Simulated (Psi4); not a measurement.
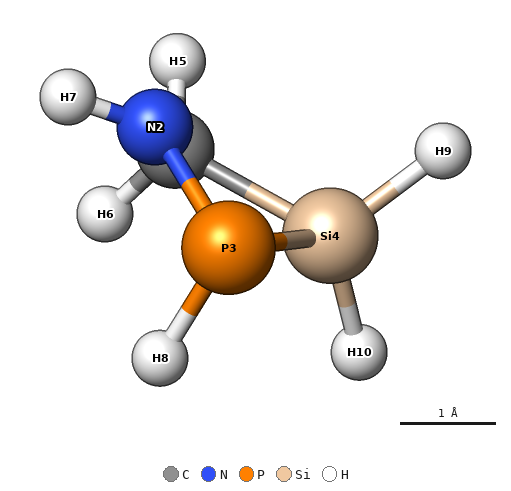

Fig. 1: The structure (ball-and-stick view, seen at a tilt; atoms are numbered from 1 in the order of the input).

# Run report: CH6NPSi, energy and gradient calculation

System: CH6NPSi.
Method: HF/6-311+G**, RHF (Psi4 1.11).

The geometry comes from this level: PBE0-D4/def2-TZVP.

Input file (job.dat):
```
memory 1600 MB

molecule geom {
  C     -0.518900     0.753700    -0.280300
  N      0.388700     0.867200     0.865200
  P      0.973900    -0.716000     1.275900
  Si     0.382300    -0.797300    -0.907400
  H     -0.525900     1.647300    -0.910700
  H     -1.554200     0.512400     0.003600
  H      0.126500     1.500500     1.609100
  H     -0.253100    -1.393600     1.631500
  H      1.493100    -0.499900    -1.848100
  H     -0.429200    -1.925500    -1.435800
  symmetry c1
}

set basis 6-311+G**
set scf_type df
set level_shift 0.5

e, wfn = gradient('hf', return_wfn=True)
```

Launched with:
```bash
psi4 -i job.dat -o job.out -n 1
```

Output:
```
Psi4 1.11 release

gradient() will perform analytic gradient computation.

   => Loading Basis Set <=

    Name: 6-311+G**
    Role: ORBITAL
    Keyword: BASIS

         ---------------------------------------------------------
                                   SCF
                              RHF Reference
                        1 Threads,   1525 MiB Core
         ---------------------------------------------------------

  ==> Geometry <==

    Molecular point group: c1
    Full point group: C1

    Geometry (in Angstrom), charge = 0, multiplicity = 1:

       Center              X                  Y                   Z               Mass
    ------------   -----------------  -----------------  -----------------  -----------------
         C           -0.946648059054     1.011449563180    -0.521256162388    12.000000000000
         N           -0.039048059054     1.124949563180     0.624243837612    14.003074004430
         P            0.546151940946    -0.458250436820     1.034943837612    30.973761998420
         SI          -0.045448059054    -0.539550436820    -1.148356162388    27.976926534650
         H           -0.953648059054     1.905049563180    -1.151656162388     1.007825032230
         H           -1.981948059054     0.770149563180    -0.237356162388     1.007825032230
         H           -0.301248059054     1.758249563180     1.368143837612     1.007825032230
         H           -0.680848059054    -1.135850436820     1.390543837612     1.007825032230
         H            1.065351940946    -0.242150436820    -2.089056162388     1.007825032230
         H           -0.856948059054    -1.667750436820    -1.676756162388     1.007825032230

  Running in c1 symmetry.

  Rotational constants: A =      0.22311  B =      0.15615  C =      0.10148 [cm^-1]
  Rotational constants: A =   6688.62330  B =   4681.19162  C =   3042.30673 [MHz]
  Nuclear repulsion =  222.369200712179634

  Charge       = 0
  Multiplicity = 1
  Electrons    = 48
  Nalpha       = 24
  Nbeta        = 24

  ==> Algorithm <==

  SCF Algorithm Type is DF.
  DIIS enabled.
  MOM disabled.
  Fractional occupation disabled.
  Guess Type is SAD.
  Energy threshold   = 1.00e-08
  Density threshold  = 1.00e-08
  Integral threshold = 1.00e-12

  ==> Primary Basis <==

  Basis Set: 6-311+G**
    Blend: 6-311+G**
    Number of shells: 72
    Number of basis functions: 140
    Number of Cartesian functions: 144
    Spherical Harmonics?: true
    Max angular momentum: 2

   => Loading Basis Set <=

    Name: (6-311+G** AUX)
    Role: JKFIT
    Keyword: DF_BASIS_SCF

  ==> Integral Setup <==

  DFHelper Memory: AOs need 0.105 GiB; user supplied 1.118 GiB.
  SCF_SUBTYPE=INCORE selected. In-core MEM_DF algorithm will be used.
  Using in-core AOs.

  ==> MemDFJK: Density-Fitted J/K Matrices <==

    J tasked:                   Yes
    K tasked:                   Yes
    wK tasked:                   No
    Memory [MiB]:              1144
    Algorithm:                 Core
    Schwarz Cutoff:           1E-12
    Mask sparsity (%):       1.8878
    Fitting Condition:        1E-10

   => Auxiliary Basis Set <=

  Basis Set: (6-311+G** AUX)
    Blend: HEAVY-AUG-CC-PVTZ-JKFIT
    Number of shells: 204
    Number of basis functions: 680
    Number of Cartesian functions: 832
    Spherical Harmonics?: true
    Max angular momentum: 4

  Minimum eigenvalue in the overlap matrix is 1.9904442586E-04.
  Reciprocal condition number of the overlap matrix is 2.0226015606E-05.
    Using symmetric orthogonalization.

  ==> Pre-Iterations <==

  SCF Guess: Superposition of Atomic Densities via on-the-fly atomic UHF (no occupation information).

   -------------------------
    Irrep   Nso     Nmo
   -------------------------
     A        140     140
   -------------------------
    Total     140     140
   -------------------------

  ==> Iterations <==

                           Total Energy        Delta E     RMS |[F,P]|

   @DF-RHF iter SAD:  -725.19721770967067   -7.25197e+02   0.00000e+00
   @DF-RHF iter   1:  -725.34391012231049   -1.46692e-01   3.67129e-03 ADIIS/DIIS
   @DF-RHF iter   2:  -725.44102436992057   -9.71142e-02   2.08420e-03 ADIIS/DIIS
   @DF-RHF iter   3:  -725.48047085643827   -3.94465e-02   4.21148e-04 ADIIS/DIIS
   @DF-RHF iter   4:  -725.48289749708806   -2.42664e-03   1.11802e-04 ADIIS/DIIS
   @DF-RHF iter   5:  -725.48310393861675   -2.06442e-04   2.54767e-05 DIIS
   @DF-RHF iter   6:  -725.48311787820660   -1.39396e-05   8.35102e-06 DIIS
   @DF-RHF iter   7:  -725.48311974395870   -1.86575e-06   1.97267e-06 DIIS
   @DF-RHF iter   8:  -725.48311988594185   -1.41983e-07   5.87567e-07 DIIS
   @DF-RHF iter   9:  -725.48311989892932   -1.29875e-08   1.75972e-07 DIIS
   @DF-RHF iter  10:  -725.48311990014304   -1.21372e-09   5.20053e-08 DIIS
   @DF-RHF iter  11:  -725.48311990025798   -1.14937e-10   1.42772e-08 DIIS
   @DF-RHF iter  12:  -725.48311990026730   -9.32232e-12   5.11384e-09 DIIS
  Energy and wave function converged.

  ==> Post-Iterations <==

    Orbital Energies [Eh]
    ---------------------

    Doubly Occupied:

       1A    -79.948575     2A    -68.787088     3A    -15.555615
       4A    -11.249325     5A     -7.489642     6A     -6.134004
       7A     -5.383623     8A     -5.382855     9A     -5.382399
      10A     -4.240840    11A     -4.240240    12A     -4.240074
      13A     -1.195146    14A     -0.899538    15A     -0.829707
      16A     -0.673671    17A     -0.651235    18A     -0.601866
      19A     -0.556844    20A     -0.486287    21A     -0.447636
      22A     -0.437655    23A     -0.377693    24A     -0.346902

    Virtual:

      25A      0.056236    26A      0.059981    27A      0.063437
      28A      0.080213    29A      0.088760    30A      0.100101
      31A      0.105210    32A      0.111207    33A      0.119788
      34A      0.130154    35A      0.146146    36A      0.153197
      37A      0.178557    38A      0.192336    39A      0.196783
      40A      0.203725    41A      0.223584    42A      0.231992
      43A      0.254601    44A      0.278991    45A      0.292220
      46A      0.310664    47A      0.332556    48A      0.344557
      49A      0.353840    50A      0.385825    51A      0.394591
      52A      0.405268    53A      0.424092    54A      0.444373
      55A      0.455889    56A      0.513072    57A      0.515146
      58A      0.542620    59A      0.597161    60A      0.616898
      61A      0.640729    62A      0.676275    63A      0.727499
      64A      0.788520    65A      0.811388    66A      0.847172
      67A      0.863943    68A      0.881483    69A      0.898545
      70A      0.922657    71A      0.959901    72A      0.978727
      73A      1.024153    74A      1.083044    75A      1.087582
      76A      1.112170    77A      1.129367    78A      1.146908
      79A      1.233328    80A      1.254963    81A      1.274354
      82A      1.344782    83A      1.450122    84A      1.465664
      85A      1.543685    86A      1.593281    87A      1.644335
      88A      1.668676    89A      1.692726    90A      1.711457
      91A      1.728973    92A      1.759125    93A      1.796516
      94A      1.839525    95A      1.844892    96A      1.892664
      97A      1.938296    98A      1.955324    99A      1.984591
     100A      2.003277   101A      2.042731   102A      2.149224
     103A      2.211097   104A      2.229661   105A      2.263624
     106A      2.311908   107A      2.361808   108A      2.411795
     109A      2.509789   110A      2.688899   111A      2.694581
     112A      2.815979   113A      2.848593   114A      2.921534
     115A      2.949483   116A      2.980385   117A      2.993859
     118A      3.018120   119A      3.037128   120A      3.087081
     121A      3.154895   122A      3.409593   123A      3.572416
     124A      3.952178   125A      4.101545   126A      4.415903
     127A      4.750493   128A      5.268999   129A      6.159467
     130A      7.615164   131A     12.254552   132A     12.321086
     133A     12.378287   134A     14.874939   135A     14.894222
     136A     14.986581   137A     24.985899   138A     36.954614
     139A    143.940371   140A    166.244589

    Final Occupation by Irrep:
              A
    DOCC [    24 ]
    NA   [    24 ]
    NB   [    24 ]

  @DF-RHF Final Energy:  -725.48311990026730

   => Energetics <=

    Nuclear Repulsion Energy =            222.3692007121796337
    One-Electron Energy =               -1444.6277238752390986
    Two-Electron Energy =                 496.7754032627921106
    Total Energy =                       -725.4831199002672975

Computation Completed

Properties will be evaluated at   0.000000,   0.000000,   0.000000 [a0]

Properties computed using the SCF density matrix

 Multipole Moments:

 ------------------------------------------------------------------------------------
     Multipole            Electronic (a.u.)      Nuclear  (a.u.)        Total (a.u.)
 ------------------------------------------------------------------------------------

 L = 1.  Multiply by 2.5417464519 to convert [e a0] to [Debye]
 Dipole X            :          3.3059318           -3.9807210           -0.6747892
 Dipole Y            :         -1.6452840            1.7075169            0.0622329
 Dipole Z            :          2.9471634           -3.2253766           -0.2782132
 Magnitude           :                                                    0.7325408

 ------------------------------------------------------------------------------------

	total time  =          1 seconds =       0.02 minutes

         ------------------------------------------------------------
                                   SCF GRAD
         ------------------------------------------------------------

  ==> Geometry <==

    Molecular point group: c1
    Full point group: C1

    Geometry (in Angstrom), charge = 0, multiplicity = 1:

       Center              X                  Y                   Z               Mass
    ------------   -----------------  -----------------  -----------------  -----------------
         C           -0.946648059054     1.011449563180    -0.521256162388    12.000000000000
         N           -0.039048059054     1.124949563180     0.624243837612    14.003074004430
         P            0.546151940946    -0.458250436820     1.034943837612    30.973761998420
         SI          -0.045448059054    -0.539550436820    -1.148356162388    27.976926534650
         H           -0.953648059054     1.905049563180    -1.151656162388     1.007825032230
         H           -1.981948059054     0.770149563180    -0.237356162388     1.007825032230
         H           -0.301248059054     1.758249563180     1.368143837612     1.007825032230
         H           -0.680848059054    -1.135850436820     1.390543837612     1.007825032230
         H            1.065351940946    -0.242150436820    -2.089056162388     1.007825032230
         H           -0.856948059054    -1.667750436820    -1.676756162388     1.007825032230

  Nuclear repulsion =  222.369200712179634

  ==> Basis Set <==

  Basis Set: 6-311+G**
    Blend: 6-311+G**
    Number of shells: 72
    Number of basis functions: 140
    Number of Cartesian functions: 144
    Spherical Harmonics?: true
    Max angular momentum: 2

  ==> DFJKGrad: Density-Fitted SCF Gradients <==

    Gradient:                    1
    J tasked:                  Yes
    K tasked:                  Yes
    wK tasked:                  No
    Integrals threads:           1
    Memory [MiB]:             1144
    Schwarz Cutoff:          1E-12
    Fitting Condition:       1E-10

   => Auxiliary Basis Set <=

  Basis Set: (6-311+G** AUX)
    Blend: HEAVY-AUG-CC-PVTZ-JKFIT
    Number of shells: 204
    Number of basis functions: 680
    Number of Cartesian functions: 832
    Spherical Harmonics?: true
    Max angular momentum: 4

  -Total Gradient:
     Atom            X                  Y                   Z
    ------   -----------------  -----------------  -----------------
       1        0.006519251964    -0.002310899795     0.004055546708
       2        0.003962941422    -0.008658969292    -0.013513192919
       3        0.007302341151     0.005313373940    -0.000569936668
       4       -0.003976544639     0.002635535750     0.009371218939
       5       -0.000197030540     0.004539574042    -0.004035755429
       6       -0.005255728712    -0.002794023058     0.000327368007
       7       -0.002698394830     0.006565626774     0.009284532108
       8       -0.006546925201    -0.004221561910    -0.001506202584
       9        0.002976820703     0.001327032977    -0.001636730136
      10       -0.002086731319    -0.002395689427    -0.001776848013

	total time  =          1 seconds =       0.02 minutes

    Psi4 run time: 0:00:02.70
```

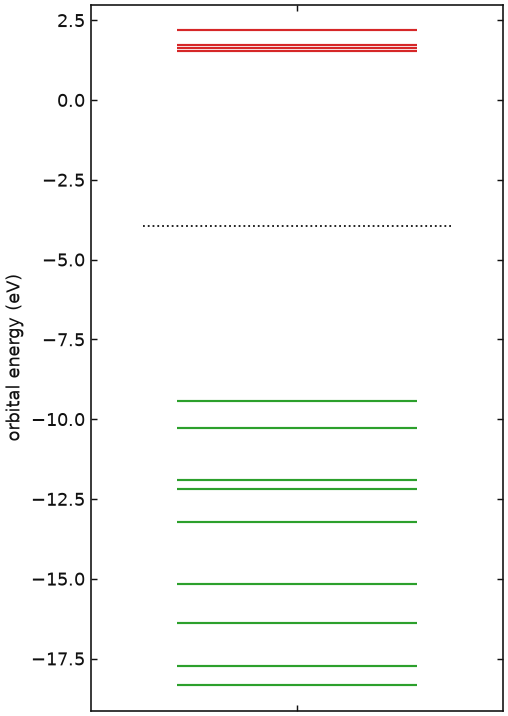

Fig. 2: Orbital energies near the frontier; the dotted line parts filled from empty levels, and levels within 0.02 eV of each other stand side by side. Highest filled −9.44 eV, lowest empty 1.53 eV, 10.97 eV apart.

Results in brief:

- outcome: converged
- total energy: −725.483120 hartree
- basis functions: 140
- largest force: 0.850 eV/Å
- HOMO: −9.44 eV
- LUMO: 1.53 eV
- dipole moment: 1.86 D
- hardware: 1 thread of Intel Xeon (Granite Rapids), 16 GiB of memory available, shared host
- wall time: 3.6 s
- peak memory: 0.33 GiB
